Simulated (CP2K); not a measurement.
# Core excitations of 2-vinylpyrimidine at the C K edge

2-vinylpyrimidine (C₆H₆N₂) as a free molecule: its C 1s excitations, computed by linear-response time-dependent DFT in CP2K (PBE with 45 % exact exchange, aug-cc-pVDZ basis) at a relaxed geometry; the core level is corrected by the GW2X method. Each line is drawn as a Gaussian of 0.5 eV full width. Dashed lines mark the ionisation thresholds.

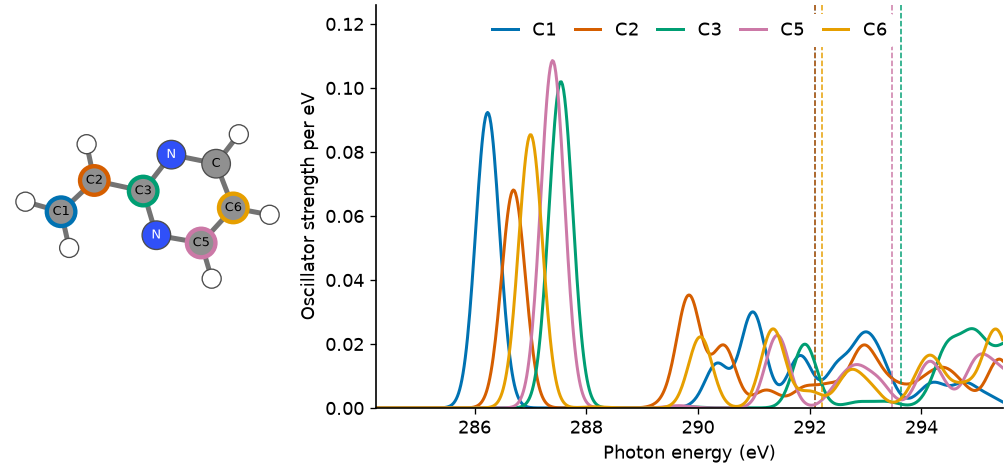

The first maxima lie at 286.2 eV for C1 (bonded to C and two H), 286.7 eV for C2 (bonded to two C and H), 287.0 eV for C6 (bonded to two C and H), 287.4 eV for C5 (bonded to C, N and H) and 287.5 eV for C3 (bonded to C and two N). The level of C3 is the deepest: its ionisation energy, 293.6 eV, exceeds that of C2 by 1.5 eV. C5 stands for two atoms with the same bonds; the curves are for one atom. C 1s lines computed in this way lie anywhere from about right to 2.5 eV too high, depending on the molecule; vibrations are left out. Past the threshold the finite basis replaces the continuum by separate lines, which shouldn't be read one by one.

Run time: 56 s on 2 threads of Arm Neoverse V2, shared host (CP2K, core-level spectrum, PBEh(45%), all-electron, C6H6N2, 14 atoms, basis aug-cc-pVDZ).
